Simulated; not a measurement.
# GaAs/InP: band offsets and transmission through a thin layer, part 2 of 5

Is the second crystal in GaAs/InP a barrier for electrons, for holes, or both? The lead is GaAs zinc blende(111) and the layer set into it InP zinc blende(111), on a common net of side 4.214 Å (+3.6 % and +0.0 % against typed lattice constants near PBE's). Layer spacings come from each crystal relaxed along the normal on that net, and the joins take bond lengths estimated from both crystals. The first steps treat the bulk crystals alone. r2SCAN has lattice constants of its own, so the true strain differs.

r2SCAN DFT, plane waves, PAW files (the session's first sound run).

So far. Step 3 (Band edges, strain -0.0001, crystal InP zinc …): The searched edges give 0.892 eV, as on the mesh.

### 4. Relaxing along the normal, strain 0.0364, crystal GaAs zinc blende(111)

System of this step: GaAs. The structure is trigonal, space group R3m (No. 160). Conventional cell: a = 4.214 Å, b = 4.214 Å, c = 9.705 Å, α = 90.00°, β = 90.00°, γ = 120.00°. Ga has 4 As at 2.43 to 2.56 Å nearest. As has 4 Ga at 2.43 to 2.56 Å nearest. Farther neighbours are not listed.

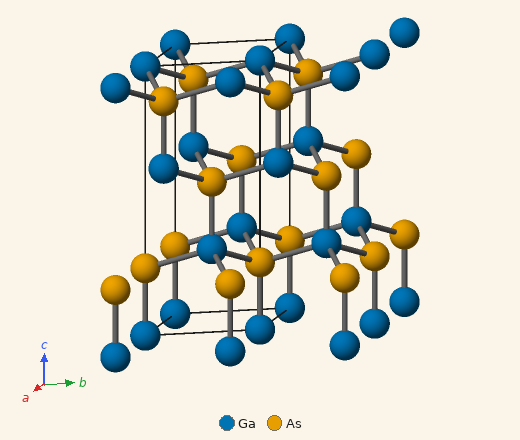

The cell of this step (gallium blue, arsenic orange). Bonds to atoms that aren't drawn are left out. 2×2×1 cells are drawn. Some periodic images of atoms are drawn too.

The crystal is held to the common net and relaxed along the normal.

File input.yaml:

```yaml
crystal:
  lattice:
    - [4.214, 0.0, 0.0]
    - [-2.107, 3.6494310515, 0.0]
    - [0.0, 0.0, 9.7052918007]
  atoms:
    - { symbol: Ga, position: [0.0, 0.0, 0.0] }
    - { symbol: As, position: [0.0, 0.0, 0.25] }
    - { symbol: Ga, position: [0.3333333333, 0.6666666667, 0.3333333333] }
    - { symbol: As, position: [0.3333333333, 0.6666666667, 0.5833333333] }
    - { symbol: Ga, position: [0.6666666667, 0.3333333333, 0.6666666667] }
    - { symbol: As, position: [0.6666666667, 0.3333333333, 0.9166666667] }
kpoints:
  mp_grid: { grid: [6, 6, 4] }
scf:
  occupations: { method: fixed }
  max_iter: 120
hamiltonian:
  xc: r2scan
output: {}
relax:
  f_tol: 0.01
  max_steps: 40
  cell: { fix: [a, b, angles] }
```

On the command line:

```bash
$ dft run input.yaml --threads 4 --pin off --max-ram 10240MiB --backend cpu --events-out ev --progress --plain --runs-dir out
```

Numbers of over 12 decimals in the logs are rounded to 6 here.

Output:

```text
[...]
Crystal: 6 atoms, lattice volume = 149.255 Å³
Basis set: ecut = 500 eV, 3833 PW (Γ), exchange–correlation on 128×128×288 points (64 copies of the dense FFT grid, shifted against one another)
Bands: 51, of which v1, the nominal top of the filled ones, is band 42 counted from 1 (41 counted from 0)
Symmetry: 18 space group operations
[...]
k-points: 24 of 144 (time reversal used)
[...]
SCF iter   1: F=—  HF=-25966.862906 eV  |F-HF|=—  |Δ(HF+E_count)|=         —  Δρ=7.82e-3  dr2=3.36e-2  dr2_τ=9.38e-3  ethr=1.77e-3  ⟨swp⟩=4.8  Hψ=3731  notcnv=0  defer=146
[...]
SCF iter   8: F=-25966.877045 eV  HF=-25966.877045 eV  |F-HF|=7.71e-10  |Δ(HF+E_count)|=   1.63e-9  Δρ=1.33e-6  dr2=4.26e-9  dr2_τ=3.01e-11  ethr=1.19e-10  ⟨swp⟩=4.0  Hψ=4245  notcnv=0
SCF 1 converged in 8 iterations: F = -25966.877045 eV  dr2 = 4.26e-9
[...]
relax step   1: F+E_penalty+E_count = -25966.87704538 eV  Δ(F+E_penalty+E_count) = +0.000e0 eV  max|allowed force component| = 4.104e-1 eV/Å  Δτ_max = 0.0000 Å  P = -4.849 GPa  Ω = 149.255 Å³  fix = [a, b, alpha, beta, gamma]  reactions: a -7.370, b -7.370 GPa  (8 SCF iters, dr2 threshold 1.00e-7 eV, accepted)
Crystal: 6 atoms, lattice volume = 146.060 Å³
Basis set: ecut = 500 eV, 3713 PW (Γ), exchange–correlation on 128×128×288 points (64 copies of the dense FFT grid, shifted against one another)
[...]
SCF iter   7: F=-25966.901146 eV  HF=-25966.901146 eV  |F-HF|=1.42e-7  |Δ(HF+E_count)|=   6.62e-7  Δρ=9.07e-6  dr2=1.04e-7  dr2_τ=1.69e-9  ethr=7.14e-10  ⟨swp⟩=4.0  Hψ=4273  notcnv=0
SCF 2 converged in 7 iterations: F = -25966.901146 eV  dr2 = 1.04e-7
relax step   2: F+E_penalty+E_count = -25966.90114561 eV  Δ(F+E_penalty+E_count) = -2.410e-2 eV  max|allowed force component| = 4.942e-2 eV/Å  Δτ_max = 0.0371 Å  P = -3.968 GPa  Ω = 146.060 Å³  energy of the carried Pulay correction = +7.137e-4 eV  fix = [a, b, alpha, beta, gamma]  reactions: a -6.634, b -6.634 GPa  (7 SCF iters, dr2 threshold 6.00e-7 eV, accepted)
Crystal: 6 atoms, lattice volume = 147.610 Å³
Basis set: ecut = 500 eV, 3761 PW (Γ), exchange–correlation on 128×128×288 points (64 copies of the dense FFT grid, shifted against one another)
[...]
SCF iter   6: F=-25966.909597 eV  HF=-25966.909597 eV  |F-HF|=2.76e-8  |Δ(HF+E_count)|=   9.20e-7  Δρ=9.60e-6  dr2=1.31e-7  dr2_τ=2.08e-9  ethr=7.14e-10  ⟨swp⟩=4.0  Hψ=3936  notcnv=0
SCF 3 converged in 6 iterations: F = -25966.909597 eV  dr2 = 1.31e-7
relax step   3: F+E_penalty+E_count = -25966.90959736 eV  Δ(F+E_penalty+E_count) = -8.452e-3 eV  max|allowed force component| = 1.589e-2 eV/Å  Δτ_max = 0.0097 Å  P = -4.502 GPa  Ω = 147.610 Å³  energy of the carried Pulay correction = +3.654e-4 eV  fix = [a, b, alpha, beta, gamma]  reactions: a -6.881, b -6.881 GPa  (6 SCF iters, dr2 threshold 6.00e-7 eV, accepted)
[...]
relax step   4: F+E_penalty+E_count = -25966.90973294 eV  Δ(F+E_penalty+E_count) = -1.356e-4 eV  max|allowed force component| = 5.685e-3 eV/Å  Δτ_max = 0.0002 Å  P = -4.585 GPa  Ω = 147.826 Å³  energy of the carried Pulay correction = +3.172e-4 eV  fix = [a, b, alpha, beta, gamma]  reactions: a -6.895, b -6.895 GPa  (5 SCF iters, dr2 threshold 1.64e-7 eV, accepted)
[...]
SCF iter   6: F=-25966.909416 eV  HF=-25966.909416 eV  |F-HF|=1.46e-11  |Δ(HF+E_count)|=  3.64e-12  Δρ=9.82e-8  dr2=1.59e-11  dr2_τ=1.37e-13  ethr=1.00e-12  ⟨swp⟩=4.0  Hψ=4265  notcnv=0
SCF 5 converged in 6 iterations: F = -25966.909416 eV  dr2 = 1.59e-11
relax step   5: F+E_penalty+E_count = -25966.90941590 eV  Δ(F+E_penalty+E_count) = +3.170e-4 eV  max|allowed force component| = 5.688e-3 eV/Å  Δτ_max = 0.0000 Å  P = -4.586 GPa  Ω = 147.826 Å³  fix = [a, b, alpha, beta, gamma]  reactions: a -6.896, b -6.896 GPa  stress off target by 3.35e-2 GPa on what of the cell is left free  SCF on the basis re-selected at this cell (its energy is not comparable with the rows above)  (6 SCF iters)
[...]
SCF converged after 6 iterations
Free energy (F): -25966.909416 eV
[...]
Internal energy: -25966.909416 eV  (E = F + TS)
E sigma→0 (E₀):  -25966.909416 eV
Fermi energy:    6.840467 eV
[...]
--- Forces (eV/Å), atoms counted from 1 ---
  atom   1  Ga    -0.00000000    -0.00000000    -0.00568849
  atom   2  As     0.00000000     0.00000000     0.00568736
  atom   3  Ga    -0.00000000    -0.00000000    -0.00568849
  atom   4  As     0.00000000     0.00000000     0.00568736
  atom   5  Ga    -0.00000000    -0.00000000    -0.00568849
  atom   6  As     0.00000000     0.00000000     0.00568736
  max |Σ_I F_I| component: 3.38e-6 eV/Å
--- Stress (GPa, compression-positive) ---
       -6.896071       0.000000      -0.000000
        0.000000      -6.896071      -0.000000
       -0.000000      -0.000000       0.033473
  P = ⅓ Tr σ = -4.5862 GPa (-45.862 kbar)
--- Relaxed structure (4 steps of the walk, 4 accepted, 1 SCFs on fresh bases) ---
[...]
cell:  # Å, volume = 147.8261 Å³
    - [4.214000, 0, 0]
    - [-2.107000, 3.649431, 0]
    - [0, 0, 9.612394]
  atoms:
    - { symbol: Ga, position: [0, 0, -0.00280828] }
    - { symbol: As, position: [0, 0, 0.252808] }
    - { symbol: Ga, position: [0.333333, 0.666667, 0.330525] }
    - { symbol: As, position: [0.333333, 0.666667, 0.586142] }
    - { symbol: Ga, position: [0.666667, 0.333333, 0.663858] }
    - { symbol: As, position: [0.666667, 0.333333, 0.919475] }
```

It took 28 s on 4 threads of Arm Neoverse V2, shared host; peak memory 0.78 GiB.

The steps of the relaxation:

```
step  energy less that of the first step (eV)  largest force component (eV/Å)  pressure (GPa)  volume (Å³)
   1                                   0.0000                          0.4104           -4.85       149.25
   2                                  -0.0241                          0.0494           -3.97       146.06
   3                                  -0.0326                          0.0159           -4.50       147.61
   4                                  -0.0327                          0.0057           -4.58       147.83
  5*                                  -0.0324                          0.0057           -4.59       147.83
```

Relaxation steps marked * repeat the geometry before them on a plane-wave basis chosen anew for their cell, so energy and pressure can jump there.

Forces are held to the 18 operations that the run works with; a distortion that breaks them can't arise in this run.

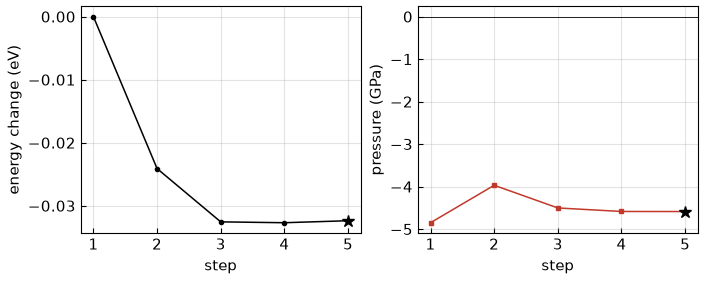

Energy and pressure along the relaxation. Stars mark steps on a basis chosen anew.

```
conventional cell, symmetrised  before  after  change
                         a (Å)   4.214  4.214  -0.0 %
                         b (Å)   4.214  4.214  -0.0 %
                         c (Å)   9.705  9.612  -1.0 %
              volume (Å³/atom)   24.88  24.64  -1.0 %
```

The atoms that moved most (Å, as changes of fractional coordinates times the final cell):

```
atom     dx     dy      dz  length
 As6  0.000  0.000   0.027   0.027
 Ga5  0.000  0.000  -0.027   0.027
 Ga1  0.000  0.000  -0.027   0.027
 As2  0.000  0.000   0.027   0.027
 As4  0.000  0.000   0.027   0.027
 Ga3  0.000  0.000  -0.027   0.027
```

Final coordinates:

```xyz
6
Lattice="4.2140 0.0000 0.0000 -2.1070 3.6494 0.0000 0.0000 0.0000 9.6124" Properties=species:S:1:pos:R:3 pbc="T T T"
Ga    0.0000    0.0000   -0.0270
As    0.0000    0.0000    2.4301
Ga    0.0000    2.4330    3.1771
As    0.0000    2.4330    5.6342
Ga    2.1070    1.2165    6.3813
As    2.1070    1.2165    8.8384
```

Numbers from this step:

| Quantity | Value |
| --- | --- |
| free energy | -25966.9094 eV |
| Fermi energy | 6.840 eV |
| pressure | -4.586 GPa |

The relaxation ends with a largest force component of 0.0057 eV/Å.

### 5. Band edges, strain 0.0364, crystal GaAs zinc blende(111)

The band edges of the next crystal.

File input.yaml:

```yaml
crystal:
  lattice:
    - [4.214, 0.0, 0.0]
    - [-2.107, 3.6494310515, 0.0]
    - [0.0, 0.0, 9.6123937658]
  atoms:
    - { symbol: Ga, position: [0.0, 0.0, -0.002808285] }
    - { symbol: As, position: [0.0, 0.0, 0.252808285] }
    - { symbol: Ga, position: [0.3333333333, 0.6666666667, 0.3305250484] }
    - { symbol: As, position: [0.3333333333, 0.6666666667, 0.5861416183] }
    - { symbol: Ga, position: [0.6666666667, 0.3333333333, 0.6638583817] }
    - { symbol: As, position: [0.6666666667, 0.3333333333, 0.9194749516] }
kpoints:
  mp_grid: { grid: [8, 8, 4] }
  band_path: { path: [VBM, CBM], npoints: 24 }
scf:
  occupations: { method: fixed }
  max_iter: 120
hamiltonian:
  xc: r2scan
output:
  eigenvalues: true
checkpoint:
  write: GaAs.run
  compress: false
  write_wavefunctions: false
```

Output:

```text
[...]
Crystal: 6 atoms, lattice volume = 147.826 Å³
Basis set: ecut = 500 eV, 3773 PW (Γ), exchange–correlation on 128×128×288 points (64 copies of the dense FFT grid, shifted against one another)
Bands: 51, of which v1, the nominal top of the filled ones, is band 42 counted from 1 (41 counted from 0)
Symmetry: 18 space group operations
[...]
k-points: 35 of 256 (time reversal used)
[...]
SCF iter   1: F=—  HF=-25966.914422 eV  |F-HF|=—  |Δ(HF+E_count)|=         —  Δρ=7.78e-3  dr2=3.30e-2  dr2_τ=9.47e-3  ethr=1.77e-3  ⟨swp⟩=4.8  Hψ=5449  notcnv=0  defer=217
[...]
SCF iter   8: F=-25966.928990 eV  HF=-25966.928990 eV  |F-HF|=4.07e-10  |Δ(HF+E_count)|=   2.07e-9  Δρ=1.31e-6  dr2=4.08e-9  dr2_τ=2.80e-11  ethr=1.19e-10  ⟨swp⟩=9.2  Hψ=6939  notcnv=0
SCF 1 converged in 8 iterations: F = -25966.928990 eV  dr2 = 4.08e-9
[...]
SCF converged after 8 iterations
Free energy (F): -25966.928990 eV
[...]
Internal energy: -25966.928990 eV  (E = F + TS)
E sigma→0 (E₀):  -25966.928990 eV
Fermi energy:    6.838752 eV
[...]
--- Band table (eV; the first three rows and the last of 35) ---
  k-point 0: bands = [... 38 lower, 5.6837, 6.6869, 6.6869, 6.8388, 7.2382, 7.5703, 7.5703, 10.5990, ... 5 higher]
  k-point 1: bands = [... 38 lower, 5.9494, 5.9494, 6.5619, 6.5619, 7.3684, 7.8669, 7.9197, 10.7865, ... 5 higher]
  k-point 2: bands = [... 38 lower, 6.2706, 6.2706, 6.2706, 6.2706, 7.2988, 8.1116, 8.1116, 11.1982, ... 5 higher]
  k-point 34: bands = [... 38 lower, 3.9279, 4.4281, 4.4281, 5.1495, 10.3369, 11.0255, 11.0255, 11.4246, ... 5 higher]
```

Elapsed: 40 s, on 4 threads; peak memory 0.82 GiB.

This step gave:

| Quantity | Value |
| --- | --- |
| free energy | -25966.9290 eV |
| Fermi energy | 6.839 eV |
| gap on the k-mesh | 0.3995 eV |
| gap on path | 0.2596 eV, by band count; negative where bands overlap |
| edge places on path | 0, 0.06989 1/A along the path |

Electronic bands along the path, in eV, zero at the Fermi level (highest filled level under fixed occupations); # counts the bands kept:

```
point     #5     #6     #7     #8    #9   #10   #11   #12
  VBM  -1.12  -1.12  -0.64  -0.19  0.14  0.69  0.89  0.89
  CBM  -1.16  -1.16  -0.15  -0.15  0.00  0.40  0.73  0.73
```

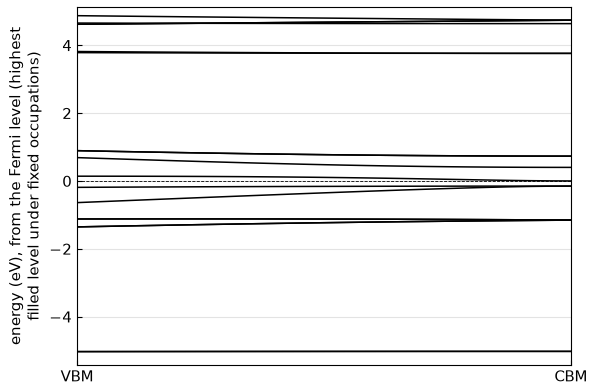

Electronic bands along the path.

The searched edges give 0.260 eV, under the 0.399 eV of the mesh, which misses an edge.

(Part 2 of 5 ends here.)

[Logs are printed without paths, hosts, clocks, repeated set-up lines and the standing remarks that a program may print on its own settings, such as how far it seeks lower states.]

[Hosts, paths, dates, database ids (printed as entryN), source tags and the programs' standing remarks are cut or masked in the printed files.]
